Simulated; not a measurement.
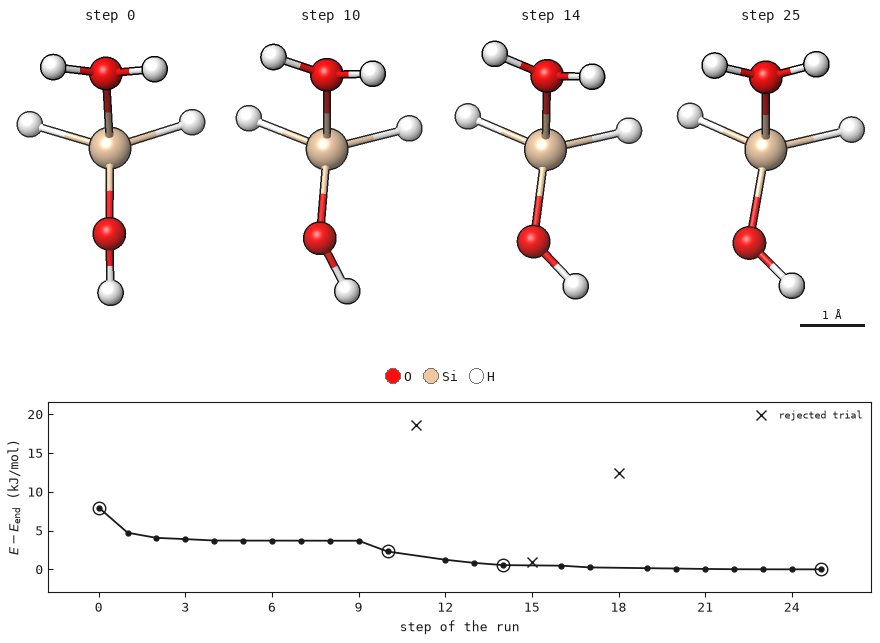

Frames of a relaxation of SiH5O2 (charge +1), marked on the history of the run. Style: ball-and-stick. Shown from a free direction.

All numbers below come from RKS PBE0-D4/def2-TZVP. (force threshold 0.005 eV/Å; at most 200 steps)

### Describe the path.

The atom that moves furthest after the best rigid fit is an O atom (0.43 Å). By element the largest moves are O 0.43 Å, H 0.39 Å, Si 0.08 Å. Among the contacts that change: H–Si 1.446 → 1.469 Å, O–Si 1.856 → 1.837 Å, H–O 0.955 → 0.961 Å. Bond angles that change, for instance: O–Si–O 96.8° → 106.6°, Si–O–H 133.4° → 126.5°, O–Si–H 115.9° → 111.4°. Among other motions, groups turn about O–Si by about 80°. The energy falls by 7.97 kJ/mol in 22 accepted moves (25 points after the start). The largest force component goes from 1.1 to 0.004 eV/Å. The line search rejected the trial steps at points 11, 15, 18 of the run, counted from 0. Cost: 65 s on 2 threads of Intel Xeon Platinum 8259CL @ 2.50GHz, with other jobs on the host. From step 0 to 10: an H atom moves most (0.26 Å), energy −5.67 kJ/mol. From step 10 to 14: an H atom moves most (0.18 Å), energy −1.76 kJ/mol. From step 14 to 25: an H atom moves most (0.25 Å), energy −0.55 kJ/mol.
